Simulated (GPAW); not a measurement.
## ZnCl2: calculation of the molecule and its ions (part 1 of 2)

- system: ZnCl2
- method: LDA (PW92)/sz(dzp), RKS, scalar-relativistic datasets (GPAW 26.7.0)

The run did not end well. The geometry comes from this level: GFN2-xTB.

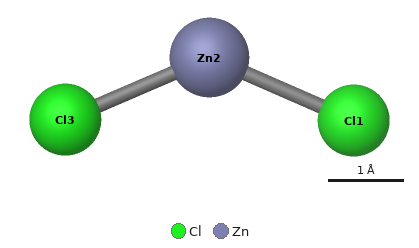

**Figure 1.** The structure as given in the input (ball-and-stick view, seen at a tilt; atoms are numbered from 1 in the order of the input). Sticks mark near contacts. Bond lengths as drawn: Cl–Zn 2.12 Å.

## Input file (Cl2Zn.py)
```python
from ase.io.zmatrix import parse_zmatrix
from gpaw import GPAW

# Atomic positions
system = parse_zmatrix("""
Cl
Zn 1 2.124228
Cl 2 2.122747 1 133.12622
""")
system.center(vacuum=4.5)

energies = {}
for name, charge, unpaired in [('neutral', 0, 0), ('oxidised', 1, 1)]:
    system.set_initial_magnetic_moments([unpaired / len(system)] * len(system))
    gpaw_calc = GPAW(mode='lcao',
                     h=0.25,
                     basis='sz(dzp)',
                     maxiter=100,
                     occupations={'name': 'fermi-dirac', 'width': 0.0, 'fixmagmom': unpaired > 0},
                     symmetry='off',
                     charge=charge,
                     xc='LDA',
                     txt='-')
    system.calc = gpaw_calc
    energies[name] = system.get_potential_energy()
    print(f'{name:10} {energies[name]:12.5f} eV')

ip = energies['oxidised'] - energies['neutral']
print(f'Vertical IP             {ip:.3f} eV')
```

Run on 1 thread of Intel Xeon @ 2.90GHz (Ice Lake), 64 GiB of memory available, shared host.

Command:
```bash
OMP_NUM_THREADS=1 python Cl2Zn.py
```

## Log
```
__  _  _
 | _ |_)|_||  |
 |__||  | ||/\| - 26.7.0

units:  Angstrom and eV
cores:  1
OpenMP: False

Versions:
  Python: 3.12.14
  ASE:    3.29.0
  Numpy:  2.5.5
  Scipy:  1.18.1
  Libxc:  7.0.0

        _gpaw.cpython-312-x86_64-linux-gnu.so

Input parameters:
  mode=LCAO(),
  basis={'default': 'sz(dzp)'},
  charge=0.0,
  h=0.25,
  maxiter=100,
  occupations=Occupations(name='fermi-dirac', width=0.0, fixmagmom=False),
  symmetry=Symmetry(point_group=False, time_reversal=False),
  xc=XC(name='LDA')
       .------------------------------.
      /|                              |
     / |                              |
    /  |                              |
   /   |                              |
  /    |                              |
 *     |                              |
 |     |                              |
 |     |                Cl            |
 |     |       Cl   Zn                |
 |     |                              |
 |     .------------------------------.
 |    /                              /
 |   /                              /
 |  /                              /
 | /                              /
 |/                              /
 *------------------------------*

Atoms  # Å, Bohr magnetons
|   | symbol |        x |        y |        z |    initial magnetic moments |
|---|--------|----------|----------|----------|-----------------------------|
| 0 |     Cl | 4.500000 | 4.500000 | 4.500000 | ( 0.0000,  0.0000,  0.0000) |
| 1 |     Zn | 6.624228 | 4.500000 | 4.500000 | ( 0.0000,  0.0000,  0.0000) |
| 2 |     Cl | 8.075354 | 6.049286 | 4.500000 | ( 0.0000,  0.0000,  0.0000) |

Unit cell  # Å
| periodic |         x |         y |        z |   lengths |    angles |
|----------|-----------|-----------|----------|-----------|-----------|
|       no | 12.575354 |  0.000000 | 0.000000 | 12.575354 | 90.000000 |
|       no |  0.000000 | 10.549286 | 0.000000 | 10.549286 | 90.000000 |
|       no |  0.000000 |  0.000000 | 9.000000 |  9.000000 | 90.000000 |

Number of symmetries: 1
Symmetry operations  # r_c * U_cc + t_c -> r_c
|   | kind |            matrix            |
|---|------|------------------------------|
| 0 |  E   |  1, 0, 0,  0, 1, 0,  0, 0, 1 |

BZ-sampling:
  Number of BZ points: 1
  Number of IBZ points: 1

  Monkhorst-Pack size: [1, 1, 1]
  Monkhorst-Pack shift: [0, 0, 0]

K-points  # in reciprocal-cell coordinates
|   |                                coordinates |     weight |
|---|--------------------------------------------|------------|
| 0 | (  0.00000000,   0.00000000,   0.00000000) | 1.00000000 |

basis functions: 17
Spin-components: 1 (collinear spins)
Bands:           17
Projectors:      16
Spin-degeneracy: 2
Datatype:        <class 'float'>

  Storage: CPU
  Wave functions: 2_312 bytes (2_312 per core)

Parallelization:
  kpt:    1
  domain: 1
  band:   1

Density:
  Valence electrons: 26.0
  Components: 1
  Grid points: [52 44 36]
  Charge: 0.0  # |e|

Potential:
  Grid points: [52 44 36]

species:
  Cl:
    name:    Chlorine
    Z:       17.0
    valence: 7
    core:    10
    charge:  0.0  # [|e|]
    file:    Cl.LDA.gz
    compensation charges:
      type: gauss
      rc: 0.25  # [Å]
      lmax: 2
    cutoffs:
      filter: 1.40  # [Å]
      core: 1.49  # [Å]
    projectors
    | kind |    occ | energy [eV] | rcut [Å] |
    |------|--------|-------------|----------|
    |   3s |  2.000 |     -20.688 |    0.794 |
    |   3p |  5.000 |      -8.701 |    0.794 |
    |    s |        |       6.523 |    0.794 |
    |    p |        |      18.511 |    0.794 |
    |    d |        |       0.000 |    0.794 |

    LCAO basis set for Cl:
      Name: sz(dzp)
      File: Cl.dzp.basis.gz
      Number of radial functions: 2
      Number of spherical harmonics: 4
        l=0, rc=5.1719 Bohr: 3s-sz confined orbital
        l=1, rc=6.2656 Bohr: 3p-sz confined orbital
      Number of RI-basis functions 0

  Zn:
    name:    Zinc
    Z:       30.0
    valence: 12
    core:    18
    charge:  0.0  # [|e|]
    file:    Zn.LDA.gz
    compensation charges:
      type: gauss
      rc: 0.37  # [Å]
      lmax: 2
    cutoffs:
      filter: 2.14  # [Å]
      core: 2.28  # [Å]
    projectors
    | kind |    occ | energy [eV] | rcut [Å] |
    |------|--------|-------------|----------|
    |   4s |  2.000 |      -6.218 |    1.286 |
    |   4p |  0.000 |      -1.230 |    1.270 |
    |   3d | 10.000 |     -10.426 |    1.180 |
    |    s |        |      20.994 |    1.286 |
    |    p |        |      25.981 |    1.270 |
    |    d |        |      16.786 |    1.180 |

    LCAO basis set for Zn:
      Name: sz(dzp)
      File: Zn.dzp.basis.gz
      Number of radial functions: 3
      Number of spherical harmonics: 9
        l=0, rc=8.1562 Bohr: 4s-sz confined orbital
        l=1, rc=12.4062 Bohr: 4p-sz confined orbital
        l=2, rc=4.3594 Bohr: 3d-sz confined orbital
      Number of RI-basis functions 0

Reference energy: -73826.160970  # eV

eigensolver:
  <gpaw.new.lcao.eigensolver.LCAOEigensolver object at 0x7c66afe82120>
density mixing:
  MSR1-Mixer
  Pratt-step length: 0.05
  Maximum mixing coefficient: 0.75
  Old densities: 10
  SVD Regularization: 0.005
  Good broyden scale: 1.0
  Trust region scale: 1.0
  Backstep threshold: 4.0
  History deletion threshold: 6.0
  Fourier metric: weight=20.0, sigma=0.015

occupation numbers:
  # Zero width

FastPoissonSolver using
    Stencil: 6*3+1=19 point O(h^6) finite-difference Laplacian
    FFT axes: []
    FST axes: [np.int64(2), np.int64(1), np.int64(0)]

xc functional:
  name: None
interpolation: tri-quintic # 5. degree polynomial

       .------------------------------.
      /|                              |
     / |                              |
    /  |                              |
   /   |                              |
  /    |                              |
 *     |                              |
 |     |                              |
 |     |                Cl            |
 |     |       Cl   Zn                |
 |     |                              |
 |     .------------------------------.
 |    /                              /
 |   /                              /
 |  /                              /
 | /                              /
 |/                              /
 *------------------------------*

Atoms  # Å, Bohr magnetons
|   | symbol |        x |        y |        z |    initial magnetic moments |
|---|--------|----------|----------|----------|-----------------------------|
| 0 |     Cl | 4.500000 | 4.500000 | 4.500000 | ( 0.0000,  0.0000,  0.0000) |
| 1 |     Zn | 6.624228 | 4.500000 | 4.500000 | ( 0.0000,  0.0000,  0.0000) |
| 2 |     Cl | 8.075354 | 6.049286 | 4.500000 | ( 0.0000,  0.0000,  0.0000) |

Unit cell  # Å
| periodic |         x |         y |        z |   lengths |    angles |
|----------|-----------|-----------|----------|-----------|-----------|
|       no | 12.575354 |  0.000000 | 0.000000 | 12.575354 | 90.000000 |
|       no |  0.000000 | 10.549286 | 0.000000 | 10.549286 | 90.000000 |
|       no |  0.000000 |  0.000000 | 9.000000 |  9.000000 | 90.000000 |

Number of symmetries: 1
Symmetry operations  # r_c * U_cc + t_c -> r_c
|   | kind |            matrix            |
|---|------|------------------------------|
| 0 |  E   |  1, 0, 0,  0, 1, 0,  0, 0, 1 |

BZ-sampling:
  Number of BZ points: 1
  Number of IBZ points: 1

  Monkhorst-Pack size: [1, 1, 1]
  Monkhorst-Pack shift: [0, 0, 0]

K-points  # in reciprocal-cell coordinates
|   |                                coordinates |     weight |
|---|--------------------------------------------|------------|
| 0 | (  0.00000000,   0.00000000,   0.00000000) | 1.00000000 |

basis functions: 17
Spin-components: 1 (collinear spins)
Bands:           17
Projectors:      16
Spin-degeneracy: 2
Datatype:        <class 'float'>

  Storage: CPU
  Wave functions: 2_312 bytes (2_312 per core)

Parallelization:
  kpt:    1
  domain: 1
  band:   1

Density:
  Valence electrons: 26.0
  Components: 1
  Grid points: [52 44 36]
  Charge: 0.0  # |e|

Potential:
  Grid points: [52 44 36]

species:
  Cl:
    name:    Chlorine
    Z:       17.0
    valence: 7
    core:    10
    charge:  0.0  # [|e|]
    file:    Cl.LDA.gz
    compensation charges:
      type: gauss
      rc: 0.25  # [Å]
      lmax: 2
    cutoffs:
      filter: 1.40  # [Å]
      core: 1.49  # [Å]
    projectors
    | kind |    occ | energy [eV] | rcut [Å] |
    |------|--------|-------------|----------|
    |   3s |  2.000 |     -20.688 |    0.794 |
    |   3p |  5.000 |      -8.701 |    0.794 |
    |    s |        |       6.523 |    0.794 |
    |    p |        |      18.511 |    0.794 |
    |    d |        |       0.000 |    0.794 |

    LCAO basis set for Cl:
      Name: sz(dzp)
      File: Cl.dzp.basis.gz
      Number of radial functions: 2
      Number of spherical harmonics: 4
        l=0, rc=5.1719 Bohr: 3s-sz confined orbital
        l=1, rc=6.2656 Bohr: 3p-sz confined orbital
      Number of RI-basis functions 0

  Zn:
    name:    Zinc
    Z:       30.0
    valence: 12
    core:    18
    charge:  0.0  # [|e|]
    file:    Zn.LDA.gz
    compensation charges:
      type: gauss
      rc: 0.37  # [Å]
      lmax: 2
    cutoffs:
      filter: 2.14  # [Å]
      core: 2.28  # [Å]
    projectors
    | kind |    occ | energy [eV] | rcut [Å] |
    |------|--------|-------------|----------|
    |   4s |  2.000 |      -6.218 |    1.286 |
    |   4p |  0.000 |      -1.230 |    1.270 |
    |   3d | 10.000 |     -10.426 |    1.180 |
    |    s |        |      20.994 |    1.286 |
    |    p |        |      25.981 |    1.270 |
    |    d |        |      16.786 |    1.180 |

    LCAO basis set for Zn:
      Name: sz(dzp)
      File: Zn.dzp.basis.gz
      Number of radial functions: 3
      Number of spherical harmonics: 9
        l=0, rc=8.1562 Bohr: 4s-sz confined orbital
        l=1, rc=12.4062 Bohr: 4p-sz confined orbital
        l=2, rc=4.3594 Bohr: 3d-sz confined orbital
      Number of RI-basis functions 0

Reference energy: -73826.160970  # eV

eigensolver:
  <gpaw.new.lcao.eigensolver.LCAOEigensolver object at 0x7c66afefc080>
density mixing:
  MSR1-Mixer
  Pratt-step length: 0.05
  Maximum mixing coefficient: 0.75
  Old densities: 10
  SVD Regularization: 0.005
  Good broyden scale: 1.0
  Trust region scale: 1.0
  Backstep threshold: 4.0
  History deletion threshold: 6.0
  Fourier metric: weight=20.0, sigma=0.015

occupation numbers:
  # Zero width

FastPoissonSolver using
    Stencil: 6*3+1=19 point O(h^6) finite-difference Laplacian
    FFT axes: []
    FST axes: [np.int64(2), np.int64(1), np.int64(0)]

xc functional:
  name: None
interpolation: tri-quintic # 5. degree polynomial

Initialization done in: 1.585 s

convergence criteria:
- Maximum [total energy] change in last 3 cyles: 0.0005 eV / valence electron
- Maximum integral of absolute [dens]ity change: 0.0001 electrons / valence electron
- Maximum integral of absolute [eigenst]ate change: 4e-08 eV^2 / valence electron
maximum number of iterations: 100

SCF iterations
|iter     |     time |      energy | eigst |  dens |
|---------|----------|-------------|-------|-------|
|iter:   1| 00:00:02 |   -5.205468 |      c|       |
|iter:   2| 00:00:02 |   -5.038258 |      c| -1.16 |
|iter:   3| 00:00:02 |   -4.172514 |      c| -1.19 |
|iter:   4| 00:00:02 |   -4.147693 |      c| -1.84 |
|iter:   5| 00:00:02 |   -4.143326 |      c| -2.26 |
|iter:   6| 00:00:03 |   -4.143238c|      c| -3.18 |
|iter:   7| 00:00:03 |   -4.143231c|      c| -3.74 |
|iter:   8| 00:00:03 |   -4.143230c|      c| -4.46c|

Converged in 8 steps
SCF loop duration: 1.162 s (0.145 s/step)
Energy contributions relative to reference atoms: (reference = -73826.160970)

Energy contributions:
  Kinetic:          35.086985
  Coulomb:         -29.332187
  Zero:              0.635764
  External:          0.000000
  Xc:              -10.533792
  Entropy:           0.000000
  Spinorbit:         0.000000
  ----------------------------
  Free energy:      -4.143230
  Extrapolated:     -4.143230

dipole moment: (0.185093, -0.428654, 0.000000)  # |e|*Ang

Fermi level: -5.716
Eigenvalues  # (at kpt = [0.000, 0.000, 0.000])
| band index |      eig [eV] | occ [0-2] |
|------------|---------------|-----------|
|          0 |       -20.414 |     2.000 |
|        ... |               |           |
|          5 |       -13.386 |     2.000 |
|          6 |       -13.385 |     2.000 |
|          7 |       -10.219 |     2.000 |
|          8 |        -8.644 |     2.000 |
|          9 |        -7.928 |     2.000 |
|         10 |        -7.854 |     2.000 |
|         11 |        -7.372 |     2.000 |
|         12 |        -7.311 |     2.000 |
|         13 |        -4.122 |     0.000 |
|         14 |        -1.462 |     0.000 |
|         15 |        -0.063 |     0.000 |
|         16 |         1.563 |     0.000 |

Gap: 3.189 eV
Transition (v -> c):
  (s=0, k=0, n=12, [0.00, 0.00, 0.00]) -> (s=0, k=0, n=13, [0.00, 0.00, 0.00])
No difference between direct/indirect transitions
vacuum-level: 0.000  # V
neutral        -4.14323 eV
  __  _  _
 | _ |_)|_||  |
 |__||  | ||/\| - 26.7.0

units:  Angstrom and eV
cores:  1
OpenMP: False

Versions:
  Python: 3.12.14
  ASE:    3.29.0
  Numpy:  2.5.5
  Scipy:  1.18.1
  Libxc:  7.0.0

        _gpaw.cpython-312-x86_64-linux-gnu.so

Input parameters:
  mode=LCAO(),
  basis={'default': 'sz(dzp)'},
  charge=1,
  h=0.25,
  maxiter=100,
  occupations=Occupations(name='fermi-dirac', width=0.0, fixmagmom=True),
  symmetry=Symmetry(point_group=False, time_reversal=False),
  xc=XC(name='LDA')
```

Cost: the GPAW run behind this (3 atoms in its input) lasted 36 s of wall time on one thread of Intel Xeon Platinum 8375C (Ice Lake). The machine was shared with other jobs, which can slow a run.
